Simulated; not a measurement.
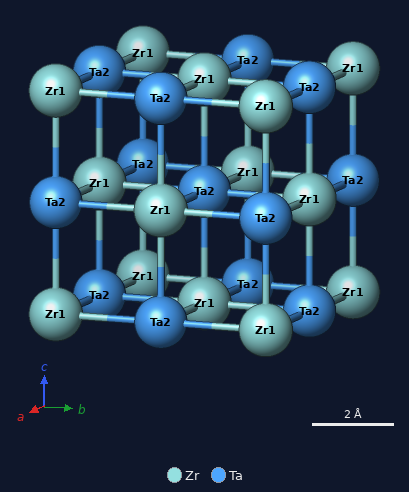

Figure 1. The input geometry (ball-and-stick view of the cell 4 times as large as that of the calculation, set on its symmetry axes, seen slightly off an axis; atoms are numbered from 1 in the order of the input). Near neighbours in the crystal (not all of them lie inside the picture): Zr has 6 Ta at 2.82 Å; Ta has 6 Zr at 2.82 Å.

**Geometry relaxation, with input and output: ZrTa (part 1 of 2)**

ZrTa (Fm-3m, 2 atoms in the cell), computed with DFT PBE, scalar-relativistic, plane waves, PAW, no spin polarisation.

The structure was made by swapping elements on the sites of another compound; it need not be a known phase. It belongs to a series of runs on one base structure; here: rock salt type (Fm-3m, No. 225). Figures and captions count atoms from 1; the log counts them from 0 in places.

**Output**
```
Engine: dft, x86_64-unknown-linux-gnu
Pseudopotentials: kind: paw
Pseudopotential: Zr, paw, valence charge 12, recommended cutoff 420 eV (normal), Zr.paw
Pseudopotential: Ta, paw, valence charge 13, recommended cutoff 420 eV (normal), Ta.paw
Functional definition: PBE
  parameter kappa = 0.804
  parameter beta = 0.06672455060314922
  exchange = pbe_x(kappa = kappa, mu = beta*pi^2/3)
  correlation = pbe_c(beta = beta)
Crystal: 2 atoms, lattice volume = 44.901 Å³
Basis set: ecut = 420 eV, 893 PW (Γ), exchange–correlation on 54×54×54 points (8 copies of the dense FFT grid, shifted against one another)
Bands: 17, of which v1, the nominal top of the filled ones, is band 13 counted from 1 (12 counted from 0)
Symmetry: 48 space group operations
Space group: Fm-3m (ITA 225), of the structure as read, at distance tolerance 3.6e-5 Å
k-points: 195 of 5832
Non-local potential: Zr, projectors of the file, l = 0: 3, l = 1: 2, l = 2: 2, l = 3: 2
Non-local potential: Ta, projectors of the file, l = 0: 3, l = 1: 2, l = 2: 2, l = 3: 1
PAW form: soft (Blöchl's): semilocal exchange-correlation on the pseudo side does not see the compensation charge
PAW one-centre angular grid: Zr, 590 points (default); XC on 64 Gauss nodes
PAW one-centre angular grid: Ta, 590 points (default); XC on 64 Gauss nodes
Initial density: superposition of atomic densities (neutral atoms: chi_scale 0, normalization atom), corrected by the library's trained network
Initial wavefunctions: pseudopotential atomic-orbital guess
Functional: x = pbe(κ = 0.804, μ = 0.2195149727645171), c = pbe(β = 0.06672455060314922)
SCF iter   1: F=—  HF=-14113.795311 eV  |F-HF|=—  |Δ(HF+E_count)|=         —  Δρ=5.22e-3  dr2=2.19e-2  ethr=1.77e-3  ⟨swp⟩=5.0  Hψ=14468  notcnv=0
preconditioner: auto → Kerker (q_TF=auto, 2.475 Å⁻¹)  [metal: Δε(μ)=0.004 eV  Ē_g=3.886 eV  σ=0.100 eV  W_gap=0.02  n_scr=14 (ndim 8)  ℏωp=16.6 eV  f_vac=0.000  D(μ)=4.01/eV (n_scr^D=58)]
SCF iter   2: F=—  HF=-14113.793099 eV  |F-HF|=—  |Δ(HF+E_count)|=   2.21e-3  Δρ=2.89e-3  dr2=6.79e-3  ethr=8.76e-5  ⟨swp⟩=1.0  Hψ=4882  notcnv=0
SCF iter   3: F=—  HF=-14113.791905 eV  |F-HF|=—  |Δ(HF+E_count)|=   1.19e-3  Δρ=4.51e-4  dr2=1.10e-4  ethr=2.72e-5  ⟨swp⟩=2.0  Hψ=4099  notcnv=0
SCF iter   4: F=—  HF=-14113.791890 eV  |F-HF|=—  |Δ(HF+E_count)|=   1.49e-5  Δρ=9.95e-5  dr2=3.64e-6  ethr=4.40e-7  ⟨swp⟩=2.1  Hψ=4110  notcnv=0
SCF iter   5: F=—  HF=-14113.791888 eV  |F-HF|=—  |Δ(HF+E_count)|=   2.48e-6  Δρ=2.05e-5  dr2=2.05e-7  ethr=1.46e-8  ⟨swp⟩=2.1  Hψ=4374  notcnv=0
SCF iter   6: F=-14113.791888 eV  HF=-14113.791888 eV  |F-HF|=4.15e-10  |Δ(HF+E_count)|=   1.27e-8  Δρ=3.19e-6  dr2=2.99e-9  ethr=4.00e-10  ⟨swp⟩=8.3  Hψ=19381  notcnv=0
SCF 1 converged in 6 iterations: F = -14113.791888 eV  dr2 = 2.99e-9
  greatest PAW one-centre occupation: 0.999 electrons in one spin orbital (limit 2), on the Ta atom at site 1 (counted from 0), in its partial waves of l = 0
relax step   1: F+E_penalty+E_count = -14113.79188799 eV  Δ(F+E_penalty+E_count) = +0.000e0 eV  max|allowed force component| = 4.549e-29 eV/Å  Δτ_max = 0.0000 Å  P = +0.994 GPa  Ω = 44.901 Å³  (6 SCF iters, dr2 threshold 1.00e-7 eV, accepted)
Crystal: 2 atoms, lattice volume = 46.077 Å³
Initial density: handed on by an earlier stage of this run
Initial wavefunctions: those handed on with the density
iter 1 solved again at ethr=1.68e-6 eV; its pass at ethr=3.10e-3 eV (dr2=4.20e-4 eV) is discarded
SCF iter   1: F=—  HF=-14113.789843 eV  |F-HF|=—  |Δ(HF+E_count)|=         —  Δρ=8.77e-4  dr2=4.34e-4  ethr=1.68e-6  ⟨swp⟩=2.3  Hψ=21882  notcnv=0
preconditioner: auto → Kerker (q_TF=auto, 2.464 Å⁻¹)  [metal: Δε(μ)=0.004 eV  Ē_g=3.811 eV  σ=0.100 eV  W_gap=0.02  n_scr=14 (ndim 8)  ℏωp=16.4 eV  f_vac=0.000  D(μ)=4.14/eV (n_scr^D=58)]
SCF iter   2: F=—  HF=-14113.789818 eV  |F-HF|=—  |Δ(HF+E_count)|=   2.54e-5  Δρ=5.29e-4  dr2=1.68e-4  ethr=1.68e-6  ⟨swp⟩=1.0  Hψ=3315  notcnv=0
SCF iter   3: F=—  HF=-14113.789784 eV  |F-HF|=—  |Δ(HF+E_count)|=   3.34e-5  Δρ=7.28e-5  dr2=3.49e-6  ethr=6.73e-7  ⟨swp⟩=2.0  Hψ=3940  notcnv=0
SCF iter   4: F=—  HF=-14113.789784 eV  |F-HF|=—  |Δ(HF+E_count)|=   4.39e-7  Δρ=2.20e-5  dr2=2.62e-7  ethr=1.40e-8  ⟨swp⟩=2.1  Hψ=4220  notcnv=0
iter 5 did not close the SCF: its close was put off for the readings that it lacked (scf_convergence_deferred on its scf_iter line)
SCF iter   5: F=-14113.789784 eV  HF=-14113.789784 eV  |F-HF|=5.24e-9  |Δ(HF+E_count)|=   9.13e-9  Δρ=5.17e-6  dr2=1.57e-8  ethr=1.05e-9  ⟨swp⟩=2.0  Hψ=5216  notcnv=0
SCF iter   6: F=-14113.789784 eV  HF=-14113.789784 eV  |F-HF|=8.19e-11  |Δ(HF+E_count)|=   1.97e-9  Δρ=7.38e-7  dr2=1.80e-10  ethr=6.27e-11  ⟨swp⟩=5.3  Hψ=16483  notcnv=0
SCF 2 converged in 6 iterations: F = -14113.789784 eV  dr2 = 1.80e-10
relax step   2: F+E_penalty+E_count = -14113.78978390 eV  Δ(F+E_penalty+E_count) = +2.104e-3 eV  max|allowed force component| = 8.152e-30 eV/Å  Δτ_max = 0.0000 Å  P = -1.461 GPa  Ω = 46.077 Å³  energy of the carried Pulay correction = -2.148e-4 eV  (6 SCF iters, dr2 threshold 2.00e-7 eV, rejected (line search))
Crystal: 2 atoms, lattice volume = 45.370 Å³
iter 1 solved again at ethr=5.60e-7 eV; its pass at ethr=3.10e-3 eV (dr2=1.40e-4 eV) is discarded
SCF iter   1: F=—  HF=-14113.793239 eV  |F-HF|=—  |Δ(HF+E_count)|=         —  Δρ=5.21e-4  dr2=1.51e-4  ethr=5.60e-7  ⟨swp⟩=2.6  Hψ=21441  notcnv=0
preconditioner: auto → Kerker (q_TF=auto, 2.470 Å⁻¹)  [metal: Δε(μ)=0.010 eV  Ē_g=3.863 eV  σ=0.100 eV  W_gap=0.05  n_scr=14 (ndim 8)  ℏωp=16.5 eV  f_vac=0.000  D(μ)=4.07/eV (n_scr^D=58)]
SCF iter   2: F=—  HF=-14113.793229 eV  |F-HF|=—  |Δ(HF+E_count)|=   9.04e-6  Δρ=3.15e-4  dr2=5.91e-5  ethr=5.60e-7  ⟨swp⟩=1.0  Hψ=3315  notcnv=0
SCF iter   3: F=—  HF=-14113.793215 eV  |F-HF|=—  |Δ(HF+E_count)|=   1.44e-5  Δρ=4.15e-5  dr2=1.04e-6  ethr=2.36e-7  ⟨swp⟩=2.0  Hψ=3953  notcnv=0
SCF iter   4: F=—  HF=-14113.793216 eV  |F-HF|=—  |Δ(HF+E_count)|=   5.45e-7  Δρ=1.18e-5  dr2=7.52e-8  ethr=4.15e-9  ⟨swp⟩=2.1  Hψ=4178  notcnv=0
SCF iter   5: F=—  HF=-14113.793216 eV  |F-HF|=—  |Δ(HF+E_count)|=   1.78e-9  Δρ=2.70e-6  dr2=3.61e-9  ethr=3.01e-10  ⟨swp⟩=2.0  Hψ=5077  notcnv=0
SCF iter   6: F=—  HF=-14113.793216 eV  |F-HF|=—  |Δ(HF+E_count)|=  7.51e-10  Δρ=3.91e-7  dr2=4.63e-11  ethr=1.44e-11  ⟨swp⟩=2.0  Hψ=4175  notcnv=0
SCF iter   7: F=-14113.793216 eV  HF=-14113.793216 eV  |F-HF|=5.46e-12  |Δ(HF+E_count)|=  2.91e-11  Δρ=9.04e-8  dr2=2.08e-12  ethr=1.00e-12  ⟨swp⟩=5.2  Hψ=13639  notcnv=0
SCF 3 converged in 7 iterations: F = -14113.793216 eV  dr2 = 2.08e-12
relax step   3: F+E_penalty+E_count = -14113.79321558 eV  Δ(F+E_penalty+E_count) = -1.328e-3 eV  max|allowed force component| = 7.889e-30 eV/Å  Δτ_max = 0.0000 Å  P = -0.019 GPa  Ω = 45.370 Å³  energy of the carried Pulay correction = -8.630e-5 eV  (7 SCF iters, accepted)
Initial wavefunctions: pseudopotential atomic-orbital guess (no wavefunctions were taken with the density)
iter 1 solved again at ethr=2.69e-8 eV; its pass at ethr=3.10e-3 eV (dr2=6.73e-6 eV) is discarded
SCF iter   1: F=—  HF=-14113.793263 eV  |F-HF|=—  |Δ(HF+E_count)|=         —  Δρ=1.68e-4  dr2=2.76e-7  ethr=2.69e-8  ⟨swp⟩=3.2  Hψ=24455  notcnv=0
preconditioner: auto → Kerker (q_TF=auto, 2.470 Å⁻¹)  [metal: Δε(μ)=0.000 eV  Ē_g=3.864 eV  σ=0.100 eV  W_gap=0.00  n_scr=14 (ndim 8)  ℏωp=16.5 eV  f_vac=0.000  D(μ)=4.07/eV (n_scr^D=58)]
SCF iter   2: F=—  HF=-14113.793296 eV  |F-HF|=—  |Δ(HF+E_count)|=   3.27e-5  Δρ=8.51e-5  dr2=7.10e-8  ethr=1.10e-9  ⟨swp⟩=1.0  Hψ=3319  notcnv=0
SCF iter   3: F=—  HF=-14113.793308 eV  |F-HF|=—  |Δ(HF+E_count)|=   1.20e-5  Δρ=1.48e-6  dr2=3.46e-10  ethr=2.84e-10  ⟨swp⟩=1.0  Hψ=3316  notcnv=0
SCF iter   4: F=—  HF=-14113.793308 eV  |F-HF|=—  |Δ(HF+E_count)|=   2.90e-9  Δρ=2.89e-7  dr2=6.11e-11  ethr=1.38e-12  ⟨swp⟩=2.0  Hψ=4116  notcnv=0
iter 5 did not close the SCF: its close was put off for the readings that it lacked (scf_convergence_deferred on its scf_iter line)
SCF iter   5: F=-14113.793308 eV  HF=-14113.793308 eV  |F-HF|=7.28e-12  |Δ(HF+E_count)|=  1.09e-11  Δρ=2.93e-8  dr2=3.44e-13  ethr=1.00e-12  ⟨swp⟩=1.1  Hψ=3334  notcnv=0
SCF iter   6: F=-14113.793308 eV  HF=-14113.793308 eV  |F-HF|=7.28e-12  |Δ(HF+E_count)|=  7.28e-12  Δρ=1.20e-8  dr2=9.97e-14  ethr=1.00e-12  ⟨swp⟩=3.3  Hψ=12326  notcnv=0
SCF 4 converged in 6 iterations: F = -14113.793308 eV  dr2 = 9.97e-14
relax step   4: F+E_penalty+E_count = -14113.79330782 eV  Δ(F+E_penalty+E_count) = -9.224e-5 eV  max|allowed force component| = 1.006e-29 eV/Å  Δτ_max = 0.0000 Å  P = -0.017 GPa  Ω = 45.370 Å³  stress off target by 1.75e-2 GPa  SCF on the basis re-selected at this cell (its energy is not comparable with the rows above)  (6 SCF iters)
```

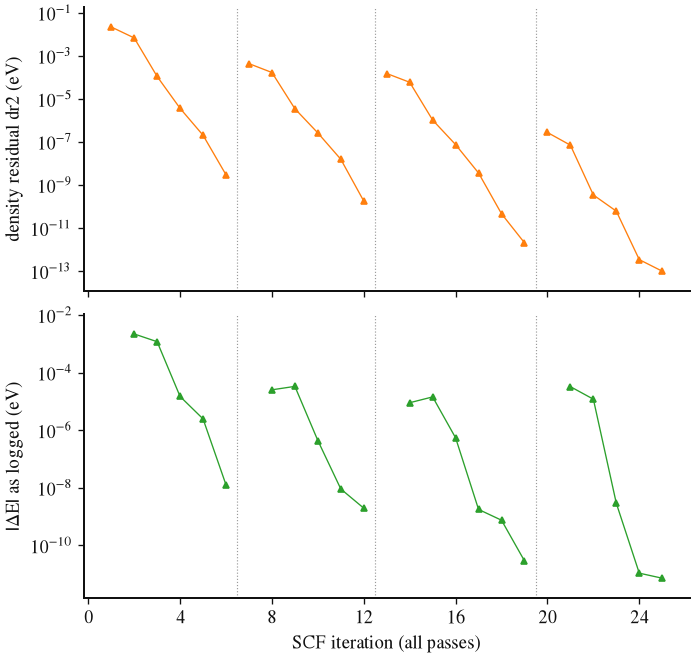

Figure 2. Convergence of the self-consistent field: density residual dr2 and size of the energy change against the SCF iteration. The dotted lines part the SCF passes of the relaxation: geometry steps, rejected trials and re-solves on a re-selected basis. The passes take 6, 6, 7 and 6 iterations.

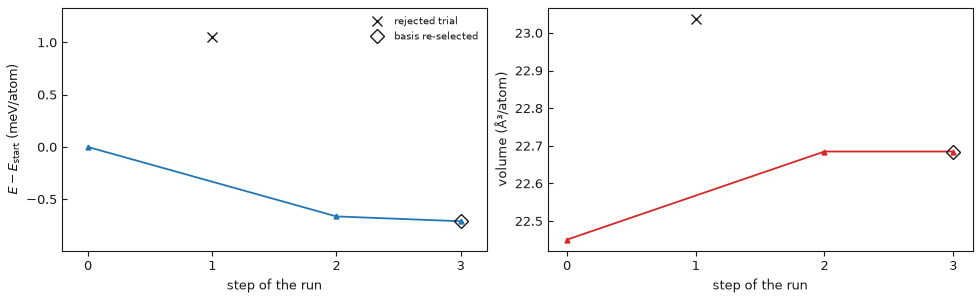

Figure 3. Progress of the relaxation, step by step (the first geometry is step 0 here and step 1 in the log). The atoms keep their places relative to the cell (all moves are under 0.005 Å). Cell: a = b = c 5.642 → 5.662 Å (+0.3 %). Volume +1.0 %. Distances before and after: Zr1–Ta2 2.821 → 2.831 Å. The space group stays Fm-3m (No. 225). The energy falls by 0.7 meV per atom in 2 geometry steps. All forces vanish by symmetry, so only the cell relaxes. Pressure: 0.99 GPa at the start and −0.02 GPa at the end. The line search rejected the trial step at point 1 (counted from 0) and went back. A last SCF at the same geometry on a re-selected plane-wave basis shifts the energy by next to nothing (0.0 meV per atom). (Atoms are counted from 1 in the order of the input.)

```
basis re-selected at this cell: Δ(F+E_penalty+E_count) = -9.224e-5 eV, ΔP = +0.002 GPa vs the last step (what re-selecting the basis moved, of the pressure what is left beyond the Pulay correction that the steps carried, after the strain that the cell walked since its last selection, with what the two solves' SCF thresholds leave and, on support functions, any second-order correction that the steps lacked; it is no measure of the basis error at this ecutwfc). This SCF's stress stands 1.75e-2 GPa from its target on what of the cell is left free (relax.cell.stress_tol is 5.00e-2 GPa) and its largest allowed force component is 1.01e-29 eV/Å (relax.f_tol is 1.00e-2 eV/Å): within both
SCF converged after 6 iterations
Free energy (F): -14113.793308 eV
Harris-Foulkes:  -14113.793308 eV  (|F-HF|=7.28e-12)
Internal energy: -14113.772969 eV  (E = F + TS)
E sigma→0 (E₀):  -14113.783138 eV
Entropy (-TS):   -0.020339 eV (-10.169 meV/atom)
Fermi energy:    14.122584 eV
```

The PBE cell relaxation behind this (2 atoms in its input) needed 53 s of wall time on one thread of AMD EPYC 7R43 (Zen 3), with a peak memory of 0.49 GiB. Launch command: `dft run input.yaml --threads 1 --pin off --max-ram 2560MiB --backend cpu --events-out ev --progress --plain --runs-dir out`. The host was shared, and the program was a development build.
